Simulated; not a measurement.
# GdGaH: one candidate of a structure search, part 2 of 2

Aim: relax a trial structure of GdGaH and see where it ends.

DFT PBE, scalar-relativistic, plane waves, PAW. Earlier steps stand in the parts before.

## Step 4: Coarse relaxation, continued

The end of the coarse run is made exact in the group found at a tolerance of 0.06 Å and reduced to its primitive cell.

input.yaml

```yaml
crystal:
  lattice:
    - [3.187620822, 0.0, 0.0]
    - [0.0, 3.187620822, 0.0]
    - [0.0, 0.0, 6.0581393004]
  atoms:
    - { symbol: Gd, position: [0.5, 0.5, 0.0], spin: 7.54 }
    - { symbol: Ga, position: [0.5, 0.5, 0.5] }
    - { symbol: H, position: [0.0, 0.0, 0.0] }
basis:
  ecutwfc: 420
kpoints:
  mp_grid: { grid: [6, 6, 4] }
hamiltonian:
  xc: pbe
scf:
  occupations: { method: gaussian, width: 0.1 }
  lower_state_search: "off"
output:
  forces: true
  stress: true
  eigenvalues: true
  populations: true
magnetization:
  spin_polarized: true
relax:
  adjacent_minimum: "off"
  f_tol: 0.04
  max_steps: 70
  cell: { stress_tol: 0.4 }
```

Command:

```bash
$ dft run input.yaml --threads 1 --pin off --max-ram 2048MiB --backend cpu --events-out ev --progress --plain --runs-dir out
```

What it wrote (excerpt; [...] marks lines left out):

```text
[...]
relax step   3: F+E_penalty+E_count = -13131.15302478 eV  Δ(F+E_penalty+E_count) = -4.312e-4 eV  max|allowed force component| = 2.735e-29 eV/Å  Δτ_max = 0.0000 Å  P = -0.186 GPa  Ω = 62.648 Å³  stress off target by 3.73e-1 GPa  SCF on the basis re-selected at this cell (its energy is not [...]
SCF converged after 6 iterations
Magnetization: 7.4695 μB (19.7347 up, 12.2653 down)
Absolute magnetization: 7.6557 μB (∫|ρ↑−ρ↓|, with the PAW one-centre terms)
Spin contamination: 0.0941 ħ² per cell (⟨S²⟩ above its minimum at these occupations)
Per-site moments (μB) at R_I (Å): [(6.901515619708545, 0.9408005791810446), (-0.040709989054328856, 1.242003730643083), (0.014315717251004233, 0.9408005791810446)]
Free energy (F): -13131.153025 eV
[...]
E sigma→0 (E₀):  -13131.145489 eV
Entropy (-TS):   -0.015071 eV (-5.024 meV/atom)
Fermi energy:    8.874028 eV
[...]
--- Band table (eV; the first three rows and the last of 60) ---
[... band rows left out ...]
[...]
--- Relaxed structure (2 steps of the walk, 2 accepted, 1 SCFs on fresh bases) ---
  F+E_penalty+E_count = -13131.15302478 eV   max|allowed force component| = 2.735e-29 eV/Å   (the final SCF, on the basis selected at the relaxed cell)
  cell:  # Å, volume = 62.6479 Å³
    - [3.225437426827385, 5.830613045116012e-35, 1.1661226090232024e-34]
    - [5.830613045116012e-35, 3.225437426827385, 7.77415072682135e-35]
    - [0.0, 1.477493424573622e-34, 6.021836269784645]
  atoms:
    - { symbol: Gd, position: [0.49999999999999994, 0.49999999999999994, 6.623079879562717e-36] }
    - { symbol: Ga, position: [0.49999999999999994, 0.49999999999999994, 0.5] }
    - { symbol: H, position: [-7.174761167248524e-35, -1.1580316269944988e-34, -1.9206931650731887e-35] }
--- Löwdin populations: 3 sites ---
  site symbol       q [e]    m [muB]
     0     Gd     17.6585     7.5908
     1     Ga     13.1563    -0.0983
     2      H      1.1544    -0.0236
  spilling = 0.000965 (of n_electrons = 32.000000)
```

Run time: 36 s. Hardware: 1 thread of Arm Neoverse N1, shared host; peak memory 0.39 GiB.

Site by site:

| atom | moment in the atom's sphere (μB) | Löwdin electrons |
| --- | --- | --- |
| Gd1 | 6.90 | 17.66 |
| Ga2 | -0.04 | 13.16 |
| H3 | 0.01 | 1.15 |

## Step 5: Final relaxation

The end of the coarse run is made exact in the group found at a tolerance of 0.06 Å and reduced to its primitive cell.

input.yaml

```yaml
crystal:
  lattice:
    - [3.2254374268, 0.0, 0.0]
    - [0.0, 3.2254374268, 0.0]
    - [0.0, 0.0, 6.0218362698]
  atoms:
    - { symbol: Gd, position: [0.5, 0.5, 0.0], spin: 7.59 }
    - { symbol: Ga, position: [0.5, 0.5, 0.5] }
    - { symbol: H, position: [0.0, 0.0, 0.0] }
basis:
  ecutwfc: 420
kpoints:
  mp_grid: { grid: [14, 14, 8] }
hamiltonian:
  xc: pbe
scf:
  occupations: { method: gaussian, width: 0.1 }
output:
  forces: true
  stress: true
  eigenvalues: true
  populations: true
  write_density: true
  write_potential: true
  elf: true
  volumetric_format: npy
magnetization:
  spin_polarized: true
relax:
  adjacent_minimum: "off"
  f_tol: 0.01
  max_steps: 80
  cell: { stress_tol: 0.05 }
```

Command:

```bash
$ dft run input.yaml --threads 1 --pin off --max-ram 2048MiB --backend cpu --events-out ev --progress --plain --runs-dir out
```

What it wrote (excerpt; [...] marks lines left out):

```text
Warning: RAYON_NUM_THREADS=1 ignored (pool sized by the plan → 1); use --threads N
Gd: projections on atomic orbitals take those of the free atom [Kr 4d10] 4f7 5s2 5p6 5d1 6s2, of charge +0.00 (hamiltonian.pseudopotentials.projection_atoms); the dataset's partial waves leave at most 2.5e-4 of an orbital's norm unspanned inside its sphere
[...]
[... 5 set-up lines as earlier in the session ...]
[...]
Crystal: 3 atoms, lattice volume = 62.648 Å³
Basis set: ecut = 420 eV, 1237 PW (Γ), exchange–correlation on 48×48×90 points (8 copies of the dense FFT grid, shifted against one another)
[...]
--- Stress (GPa, compression-positive) ---
       -0.003501       0.000000       0.000000
        0.000000      -0.003501       0.000000
        0.000000       0.000000      -0.001051
  P = ⅓ Tr σ = -0.0027 GPa (-0.027 kbar)
--- Band table (eV; the first three rows and the last of 360) ---
[... band rows left out ...]
[...]
--- Relaxed structure (3 steps of the walk, 3 accepted, 1 SCFs on fresh bases) ---
  F+E_penalty+E_count = -13131.19661405 eV   max|allowed force component| = 1.577e-29 eV/Å   (the final SCF, on the basis selected at the relaxed cell)
  cell:  # Å, volume = 62.1479 Å³
    - [3.214721204603083, 0.0, 0.0]
    - [0.0, 3.214721204603083, 0.0]
    - [0.0, 0.0, 6.013672585984089]
  atoms:
    - { symbol: Gd, position: [0.5, 0.5, 0.0] }
    - { symbol: Ga, position: [0.5, 0.5, 0.5] }
    - { symbol: H, position: [-3.4209231740283655e-36, -1.5549650791038026e-36, 0.0] }
--- Löwdin populations: 3 sites ---
  site symbol       q [e]    m [muB]
     0     Gd     17.6594     7.6606
     1     Ga     13.1562    -0.0589
     2      H      1.1540    -0.0202
  spilling = 0.000948 (of n_electrons = 32.000000)
```

It took 4.5 min on 1 thread of Arm Neoverse N1, shared host; peak memory 0.68 GiB.

Relaxation path:

```
step  E - E(step 1) (eV/cell)  largest force component (eV/Å)  pressure (GPa)  volume (Å³)
   1                   0.0000                          0.0000           -0.31        62.65
   2                  -0.0007                          0.0000            0.09        62.00
   3                  -0.0007                          0.0000            0.00        62.15
   4                  -0.0005                          0.0000            0.00        62.15
```

Step 1 is the start. Step 4 repeats the geometry before it on a plane-wave basis chosen anew for that cell, so its energy need not be comparable with the rows above.

|  | before | after | change |
| --- | --- | --- | --- |
| a (Å) | 3.225 | 3.215 | -0.3 % |
| b (Å) | 3.225 | 3.215 | -0.3 % |
| c (Å) | 6.022 | 6.014 | -0.1 % |
| volume (Å³/atom) | 20.88 | 20.72 | -0.8 % |
| shortest distance (Å) | 2.281 | 2.273 | -0.3 % |
| space group (0.01 Å) | P4/mmm | P4/mmm | same |

Forces and stress were held to the start's 16 operations: a distortion of lower symmetry was not tested.

Site by site:

| atom | moment in the atom's sphere (μB) | Löwdin electrons |
| --- | --- | --- |
| Gd1 | 6.92 | 17.66 |
| Ga2 | -0.02 | 13.16 |
| H3 | 0.02 | 1.15 |

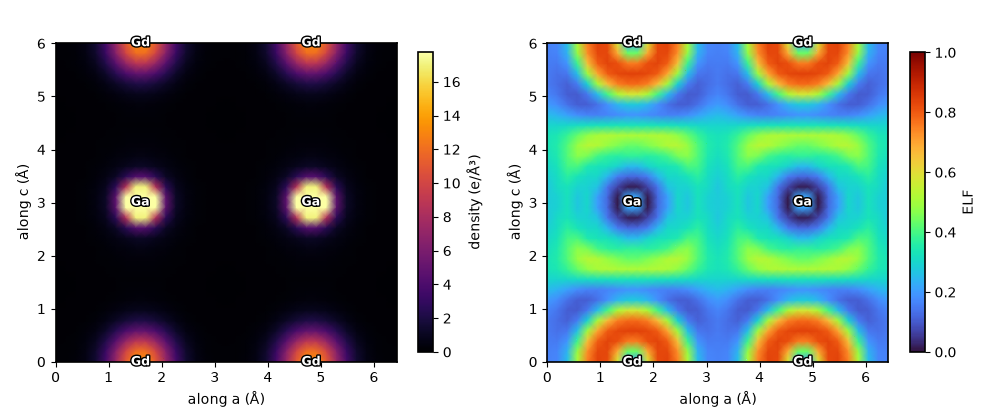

Density (left) and ELF (right) in a lattice plane of the grid's cell (edges 3.21 and 6.01 Å, at 0.500 of the third edge), which holds Gd and Ga. Only atoms in the plane are labelled; the density scale stops at 17.73 e/Å³. Both are smooth fields of the valence electrons: close to the nuclei they are not physical.

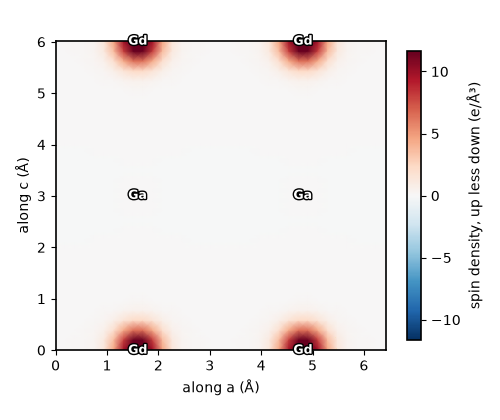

Spin density in a lattice plane of the grid's cell (edges 3.21 and 6.01 Å, at 0.500 of the third edge), which holds Gd and Ga.

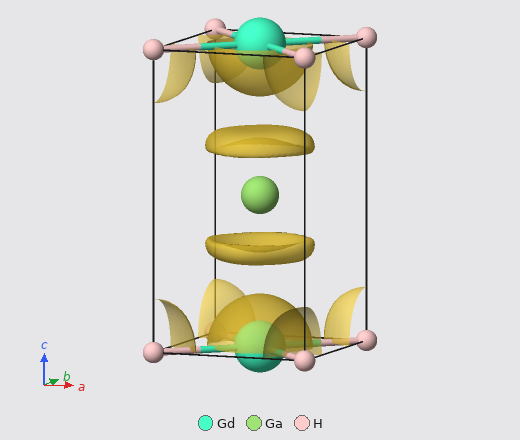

Surface of ELF = 0.47, drawn in one cell.

Maxima of ELF outside the ion cores: 1.00 at H; 0.53 beside Ga, off the lines to its neighbours, 1.4 Å from Ga.

## Step 6: Outcome

The summary covers parts 1 to 2. Changes of volume or cell count from the first structure of part 1.

| quantity | value |
| --- | --- |
| symmetry at the end (tolerance 0.05 Å) | space group P4/mmm (No. 123) |
| conventional cell | a = 3.215 Å, b = 3.215 Å, c = 6.014 Å, α = 90.00°, β = 90.00°, γ = 90.00° |
| volume | 20.72 Å³/atom |
| energy over the elements (uncorrected; H, N, O, F and Cl as molecules) | -0.02 eV/atom |
| gap on the mesh | none (metal) |
| total moment | 7.58 μB/cell |

In words: The space group P4/mmm (No. 123) is kept, and the volume per atom shrinks by 2.4 % from the first guess. The formation energy of this structure is too near zero to say whether it is bound against the elements. No finished test with a distortion of lower symmetry is shown, so the end may be a saddle point. Spin-orbit coupling is left out for Gd. The open f shell has no Hubbard U here, which places its levels poorly. Other magnetic orders were not searched.
